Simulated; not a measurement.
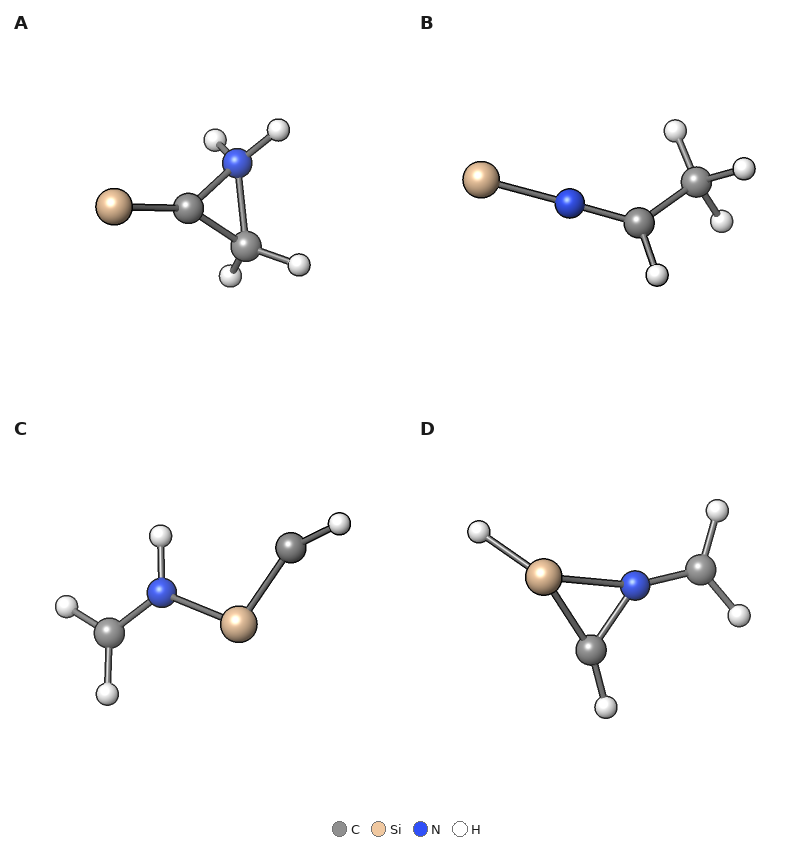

4 stationary structures of one formula. State: charge +1, singlet. Geometries: PBE-D4/def2-SVP. Electronic energies: PBE-D4/def2-SVP, without zero-point energy. No frequency run is at hand to confirm each as a minimum. Each is one conformer, not always the lowest.

Question: Which structure is the most stable?

Answer: B is lowest (Cs); A lies 2.327 eV above it (Cs), D lies 2.608 eV above it (C1), C lies 3.448 eV above it (Cs).

Cost: 4 timed runs behind this (inputs of 8 atoms) took 9.5 to 41 s of wall time each, on 2 threads of Arm Neoverse V1. The hosts were shared, and the program was a development build.
